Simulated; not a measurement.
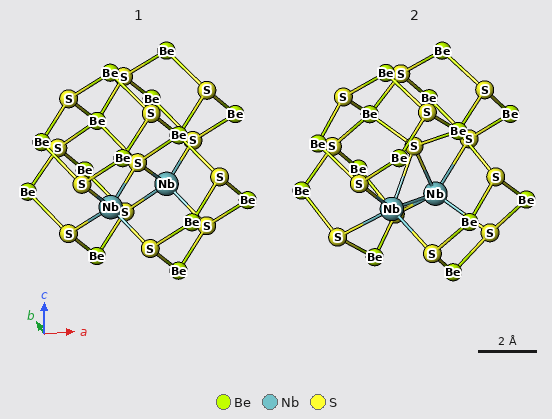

Two geometries of a defect cell of composition Be₃₀Nb₂S₃₂, drawn at one scale. One is the start of a relaxation, the other its converged end. A ball-and-stick model of the atoms within 4.2 Å of the atom that moves most (axes of the cell of the calculation (origin shifted)), seen slightly off an axis.

All numbers below come from DFT, PBEsol, PAW, plane waves. Set-up: plane-wave cutoff 420 eV; k-point mesh 1 × 1 × 1; mesh shifted by (0.25, 0.25, 0.25); no spin polarisation; atoms relaxed in a fixed cell; force threshold 0.03 eV/Å; at most 80 steps.

Question: Which of the two is the end point?

Answer: Structure 2 is the relaxed one. After 12 geometry steps the energy has fallen by 8.114 eV per cell of the calculation. Largest force component: 7.6 eV/Å at the start, 0.011 eV/Å at the end. An S atom moves most: 0.59 Å along +c. Largest moves by element: S 0.59 Å, Nb 0.54 Å, Be 0.26 Å. The cell doesn't change. Near-neighbour distances that change, for instance: Nb–Nb 3.429 → 2.477 Å, Nb–S 2.054 → 2.620 Å, Nb–S 2.085 → 2.605 Å, Nb–S 2.059 → 2.385 Å. New bonds form: Nb–Nb (3.43 → 2.48 Å). Among the angles between lasting bonds that change: Nb–S–Nb 111.3° → 64.1°, S–Nb–S 111.9° → 88.3°, Be–S–Be 107.6° → 130.9°. The run took 70 s on 7 threads of Arm Neoverse-V2, peak memory 1.6 GiB.
